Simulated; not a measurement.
Ga2AsP (zincblende [001] superlattice), computed twice by G0W0.

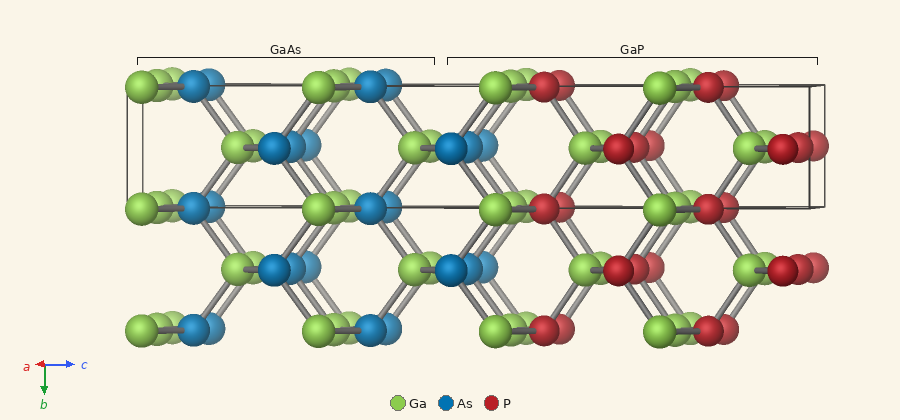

The structure (gallium green, arsenic blue, phosphorus red). 2×2×1 cells are drawn. Some periodic images of atoms are drawn too.

The cell holds 16 atoms: 8 Ga, 4 As and 4 P. Cell: a = 3.927 Å, b = 3.927 Å, c = 22.153 Å, α = 90.0°, β = 90.0°, γ = 90.0°. It derives from GaAs. Regions: GaAs, 8 atoms (4 Ga and 4 As); GaP, 8 atoms (4 Ga and 4 P). The structure's axis is c.

```xyz
16
Lattice="3.9267 0.0000 0.0000 0.0000 3.9267 0.0000 0.0000 0.0000 22.1528" Properties=species:S:1:pos:R:3 pbc="T T T"
Ga    0.0000    0.0000    0.6644
As    1.9634    0.0000    2.1005
Ga    1.9634    1.9634    3.5347
As    0.0000    1.9634    4.9712
Ga    0.0000    0.0000    6.4078
As    1.9634    0.0000    7.8443
Ga    1.9634    1.9634    9.2808
As    0.0000    1.9634   10.7150
Ga    0.0000    0.0000   12.1511
P     1.9634    0.0000   13.4843
Ga    1.9634    1.9634   14.8190
P     0.0000    1.9634   16.1515
Ga    0.0000    0.0000   17.4842
P     1.9634    0.0000   18.8168
Ga    1.9634    1.9634   20.1493
P     0.0000    1.9634   21.4840
```

The structure was relaxed with PBEsol. The runs that relaxed it are not among those shown.

The first (start PBEsol, 4×4×1 mesh, 662 empty bands, screening to 90 eV, PAW set soft_1 files; 8 threads of Arm Neoverse V2, shared host) gave, on its mesh: starting gap 0.99 eV, G0W0 gap 1.63 eV, RPA ε∞ (mean) 21.82, 5 min.

The second gave: starting gap 0.99 eV, G0W0 gap 1.41 eV, RPA ε∞ (mean) 22.76, 47 s.

Q: What was changed in the input? Choose among start, files, mesh, bands and cutoff, frequency model or another key.

Changed: empty bands from 662 to 167 and screening cutoff (eV) from 90.0 to 36. The starting gap stayed, which rules out the functional and points to the GW step. Other changes could give like numbers; this is the one that was made.

Limits: not at the basis limit; no spin-orbit coupling; coarse k mesh.

[Paths, hosts, dates, memory and timing lines, banners, echoed tables and standing remarks are left out of the program output.]

[Logs are printed without paths, hosts, clocks, repeated set-up lines and the standing remarks that a program may print on its own settings, such as how far it seeks lower states.]

[Runs of the session that timed out or met a known fault of the program may be left out.]

[Cells called generated may have been cut or substituted from an entry of the Crystallography Open Database or the Materials Project.]

[Hosts, paths, dates, database ids (printed as entryN), source tags and the programs' standing remarks are cut or masked in the printed files.]
